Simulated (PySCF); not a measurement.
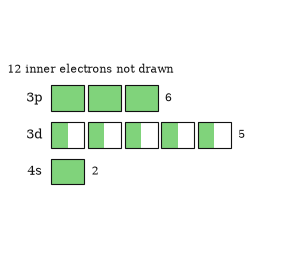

Figure 1. The outer shells of the nominal configuration: a box for each of the 2l + 1 orbitals, shaded by the share of the shell that is filled, with the electron count at the right.

**Run report: Cr⁻, atomic calculation**

- system: Cr⁻, configuration 1s2 2s2 2p6 3s2 3p6 3d5 4s2, multiplicity 6.
- method: unrestricted HF, x2c-TZVPPall plus 1 even-tempered diffuse shell per l, spin-free X2C-1e, Gaussian nucleus (PySCF)

Results in brief:

| quantity | value |
| --- | --- |
| outcome | converged; a filled orbital lies above zero |
| total energy | −1049.6319 hartree |
| ⟨S²⟩ | 9.134 |
| SCF iterations | 1 |
| hardware | 1 CPU thread, shared host |
| CPU time | 1 s (integrals apart) |

Remarks:

The highest filled orbital (4s, 0.278 eV) lies above zero. Hartree–Fock in this basis doesn't bind the extra electron, and only the finite basis holds it.

Input file:
```python
from pyscf import gto, scf, dft, mp, cc
import basis_set_exchange as bse
mol = gto.M(atom="Cr 0 0 0", charge=-1, spin=5, symmetry="D2h",
            basis=gto.basis.parse(bse.get_basis("x2c-TZVPPall", elements=["Cr"], fmt="nwchem", augment_diffuse=1)),
            nucmod="G")
mf = scf.UHF(mol).sfx2c1e()
mf.irrep_nelec = {'Ag': (6, 4), 'B1g': (1, 0), 'B2g': (1, 0), 'B3g': (1, 0), 'B1u': (2, 2), 'B2u': (2, 2), 'B3u': (2, 2)}
mf.kernel()
```

The script is an equivalent of what the driver set up; the driver started from orbitals of its own, so the log can be shorter than this script's would be, and it computed the properties (radii, ⟨L²⟩, response) afterwards. It held the occupations shell by shell, which the script's counts by irreducible representation don't always enforce.

Output (extracts):
```
damping factor = 0
level_shift factor = 0
DIIS = <class 'pyscf.scf.diis.CDIIS'>
diis_start_cycle = 1
diis_space = 10
diis_damp = 0
SCF conv_tol = 1e-09
SCF conv_tol_grad = None
number electrons alpha = 15  beta = 10
cycle= 1 E= -1049.63192502196  delta_E= -3.82e-11  |g|= 1.64e-06  |ddm|= 4.42e-05
converged SCF energy = -1049.63192502196  <S^2> = 9.1338607  2S+1 = 6.1266176
```

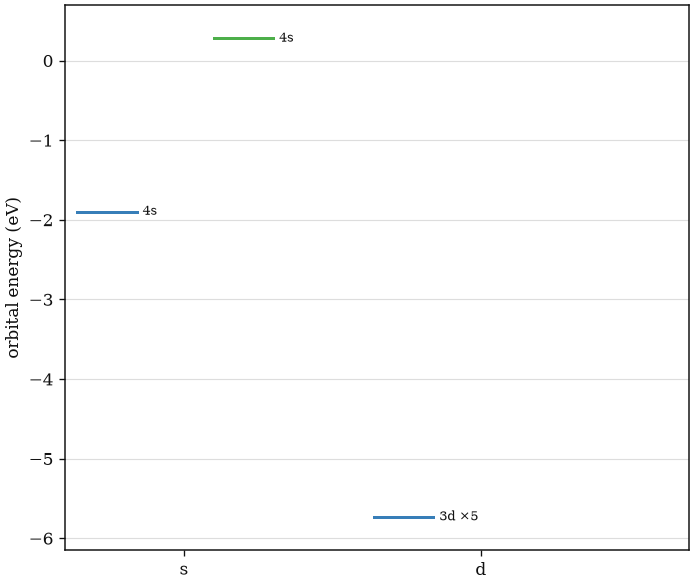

Figure 2. Orbital energies of the mean field, from the top down to −5.73 eV, by angular momentum, α spin at the left of each column and β at the right; ×n counts the orbitals under one label. The highest filled orbital is 4s β at 0.278 eV, the lowest empty one d β at 3.77 eV. A filled level above zero isn't a property of the atom (see the remarks).

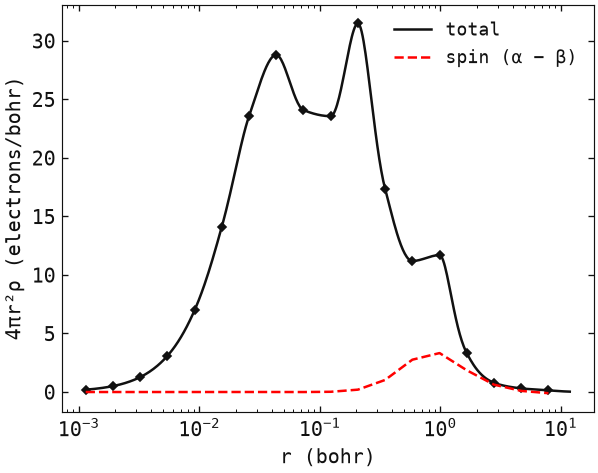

Figure 3. Spherically averaged radial density 4πr²ρ of the mean field and its spin part; markers are the stored points, which are sparse, and the line is a monotone interpolation between them. The largest stored value is 31.5 electrons/bohr at r = 0.21 bohr. Root-mean-square radii of the shells: 2p 0.287, 2s 0.316, 3s 0.971, 3p 1.06, 3d 1.61, 4s 6.22 bohr. That of 4s is set by the basis, since the level lies above zero.
